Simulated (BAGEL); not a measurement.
# HF/STO-3G (density fitting with cc-pvqz-jkfit) run of C4H6 (1-methylcyclopropene)

Aim: the energy change on altering one bond length of C4H6 (1-methylcyclopropene) at HF/STO-3G (density fitting with cc-pvqz-jkfit), from 2 runs. 

Program for the calculation: BAGEL 1.2.2.

2 further runs of the same task are left out: 2 set aside as unsound or not needed. Runs told in other sessions of the task aren't counted.

### 1 The molecule

C4H6 has 10 atoms, charge 0, and is taken as a singlet. SMILES: `CC1=CC1`. The shape is that of a PBE0-D4/def2-TZVP optimisation.

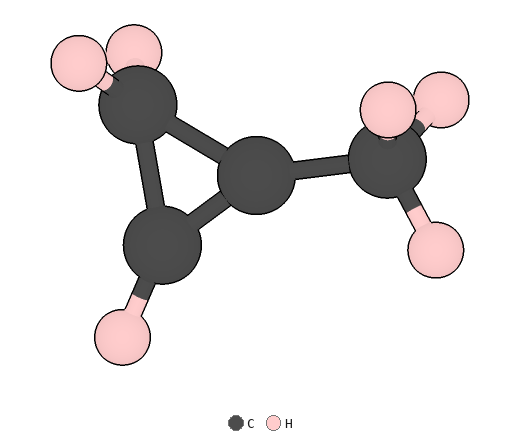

The structure, seen from a chosen angle (carbon dark grey, hydrogen pink).

### 2 A single-point energy at HF/STO-3G (density fitting with cc-pvqz-jkfit)

Contents of input.json:

```json
{ "bagel" : [

{
  "title" : "molecule",
  "basis" : "sto-3g",
  "df_basis" : "cc-pvqz-jkfit",
  "angstrom" : true,
  "geometry" : [
    { "atom" : "C", "xyz" : [   -1.052000,    0.764450,   -0.696000 ] },
    { "atom" : "C", "xyz" : [   -0.077490,   -0.131870,   -0.065620 ] },
    { "atom" : "C", "xyz" : [    0.394240,   -1.304990,    0.184780 ] },
    { "atom" : "C", "xyz" : [    1.141980,   -0.163730,    0.805090 ] },
    { "atom" : "H", "xyz" : [   -1.795560,    0.210480,   -1.271520 ] },
    { "atom" : "H", "xyz" : [   -1.567100,    1.360960,    0.062940 ] },
    { "atom" : "H", "xyz" : [   -0.545630,    1.469970,   -1.361510 ] },
    { "atom" : "H", "xyz" : [    0.347530,   -2.374650,    0.071740 ] },
    { "atom" : "H", "xyz" : [    1.046760,    0.029530,    1.875710 ] },
    { "atom" : "H", "xyz" : [    2.107280,    0.139860,    0.394370 ] }
  ]
},
{
  "title" : "hf"
},
{
  "title" : "print",
  "file" : "orbitals.molden",
  "orbitals" : true
}

]}
```

The run is started by

```sh
$ BAGEL_NUM_THREADS=1 BAGEL input.json > input.out
```

The program printed:

```text
* using 1 threads per process

  ===============================================================
  ===============================================================

  *** Geometry ***

  { "atom" : "C", "xyz" : [     -1.987992,      1.444601,     -1.315249 ] },
  { "atom" : "C", "xyz" : [     -0.146435,     -0.249198,     -0.124004 ] },
  { "atom" : "C", "xyz" : [      0.745006,     -2.466074,      0.349184 ] },
  { "atom" : "C", "xyz" : [      2.158029,     -0.309405,      1.521400 ] },
  { "atom" : "H", "xyz" : [     -3.393117,      0.397750,     -2.402825 ] },
  { "atom" : "H", "xyz" : [     -2.961390,      2.571842,      0.118939 ] },
  { "atom" : "H", "xyz" : [     -1.031091,      2.777841,     -2.572881 ] },
  { "atom" : "H", "xyz" : [      0.656737,     -4.487438,      0.135569 ] },
  { "atom" : "H", "xyz" : [      1.978090,      0.055804,      3.544578 ] },
  { "atom" : "H", "xyz" : [      3.982182,      0.264297,      0.745251 ] },

  Number of auxiliary basis functions:      730

  Since a DF basis is specified, we compute 2- and 3-index integrals:
    o Being stored without compression. Storage requirement is 0.004 GB

  Number of basis functions:       26
  Number of electrons      :       30

    * METHOD: MOLECULE                             0.48

  *** RHF ***

  === Nuclear Repulsion ===
   108.7347704918

      * DIIS with orbital gradients will be used.

  === RHF iteration (sto-3g) ===
      0       -152.96236612          0.00912558           0.02
      1       -152.98923516          0.00273574           0.02
      2       -152.99115606          0.00125593           0.02
      3       -152.99145296          0.00014247           0.02
      4       -152.99145703          0.00001648           0.02
      5       -152.99145715          0.00000358           0.02
      6       -152.99145716          0.00000106           0.02
      7       -152.99145716          0.00000050           0.02
      8       -152.99145716          0.00000016           0.02
      9       -152.99145716          0.00000004           0.02
     10       -152.99145716          0.00000001           0.02
     11       -152.99145716          0.00000000           0.02
    * SCF iteration converged.

    * Permanent dipole moment:
           (    0.257228,    -0.035916,     0.181274) a.u.

    * METHOD: HF                                   0.32

    * METHOD: PRINT                                0.00

  ===============================================================
```

It took 0.93 s on 1 thread of Arm Neoverse V1, shared host; peak memory 0.083 GiB.

### 3 The distorted shape at the same level

Contents of input.json:

```json
{ "bagel" : [

{
  "title" : "molecule",
  "basis" : "sto-3g",
  "df_basis" : "cc-pvqz-jkfit",
  "angstrom" : "true",
  "geometry" : [
    { "atom" : "C", "xyz" : [   -1.341574,    0.673378,   -0.572791 ] },
    { "atom" : "C", "xyz" : [   -0.367064,   -0.222942,    0.057589 ] },
    { "atom" : "C", "xyz" : [    0.104666,   -1.396062,    0.307989 ] },
    { "atom" : "C", "xyz" : [    0.852406,   -0.254802,    0.928299 ] },
    { "atom" : "H", "xyz" : [   -2.085134,    0.119408,   -1.148311 ] },
    { "atom" : "H", "xyz" : [   -1.856674,    1.269888,    0.186149 ] },
    { "atom" : "H", "xyz" : [   -0.835204,    1.378898,   -1.238301 ] },
    { "atom" : "H", "xyz" : [    0.057956,   -2.465722,    0.194949 ] },
    { "atom" : "H", "xyz" : [    0.757186,   -0.061542,    1.998919 ] },
    { "atom" : "H", "xyz" : [    2.107280,    0.139860,    0.394370 ] }
  ]
},
{ "title" : "hf" },
{ "title" : "print", "file" : "orbitals.molden", "orbitals" : "true" }

]}
```

The run is started by

```sh
$ BAGEL_NUM_THREADS=1 BAGEL input.json > input.out
```

The program printed:

```text
* using 1 threads per process

  ===============================================================
  ===============================================================

  *** Geometry ***

  { "atom" : "C", "xyz" : [     -2.535207,      1.272500,     -1.082418 ] },
  { "atom" : "C", "xyz" : [     -0.693650,     -0.421299,      0.108827 ] },
  { "atom" : "C", "xyz" : [      0.197790,     -2.638175,      0.582015 ] },
  { "atom" : "C", "xyz" : [      1.610814,     -0.481506,      1.754231 ] },
  { "atom" : "H", "xyz" : [     -3.940332,      0.225648,     -2.169993 ] },
  { "atom" : "H", "xyz" : [     -3.508605,      2.399741,      0.351771 ] },
  { "atom" : "H", "xyz" : [     -1.578307,      2.605740,     -2.340050 ] },
  { "atom" : "H", "xyz" : [      0.109521,     -4.659539,      0.368400 ] },
  { "atom" : "H", "xyz" : [      1.430874,     -0.116298,      3.777409 ] },
  { "atom" : "H", "xyz" : [      3.982182,      0.264297,      0.745251 ] },

  Number of auxiliary basis functions:      730

  Since a DF basis is specified, we compute 2- and 3-index integrals:
    o Being stored without compression. Storage requirement is 0.004 GB

  Number of basis functions:       26
  Number of electrons      :       30

    * METHOD: MOLECULE                             0.51

  *** RHF ***

  === Nuclear Repulsion ===
   107.6290966813

      * DIIS with orbital gradients will be used.

  === RHF iteration (sto-3g) ===
      0       -152.90051537          0.00986941           0.02
      1       -152.93192418          0.00288391           0.03
      2       -152.93415245          0.00125331           0.02
      3       -152.93445392          0.00017982           0.02
      4       -152.93446088          0.00002861           0.02
      5       -152.93446120          0.00000599           0.02
      6       -152.93446122          0.00000163           0.02
      7       -152.93446122          0.00000054           0.03
      8       -152.93446122          0.00000019           0.02
      9       -152.93446122          0.00000008           0.02
     10       -152.93446122          0.00000003           0.02
     11       -152.93446122          0.00000001           0.02
     12       -152.93446122          0.00000000           0.02
    * SCF iteration converged.

    * Permanent dipole moment:
           (    0.364984,    -0.003201,     0.157730) a.u.

    * METHOD: HF                                   0.38

    * METHOD: PRINT                                0.00

  ===============================================================
```

It took 1 s on 1 thread of Arm Neoverse V1, shared host; peak memory 0.083 GiB.

### 4 Outcome

At HF/STO-3G (density fitting with cc-pvqz-jkfit):

```
                                                          quantity          value
                                         first shape: total energy  -152.99146 Eh
                                        first shape: dipole moment         0.81 D
                                          first shape: HOMO energy       -7.89 eV
                                          first shape: LUMO energy        8.94 eV
                                        first shape: HOMO–LUMO gap       16.82 eV
                                     distorted shape: total energy  -152.93446 Eh
                                    distorted shape: dipole moment         1.01 D
                                      distorted shape: HOMO energy       -7.59 eV
                                      distorted shape: LUMO energy        8.85 eV
                                    distorted shape: HOMO–LUMO gap       16.43 eV
energy change with the C4–H10 bond stretched from 1.092 to 1.420 Å       1.551 eV
```

With the C4–H10 bond stretched from 1.092 to 1.420 Å the energy rises by 1.55 eV (150 kJ/mol). The first shape isn't relaxed at this level, so the change isn't measured from a minimum. The minimal basis adds a large error of its own.
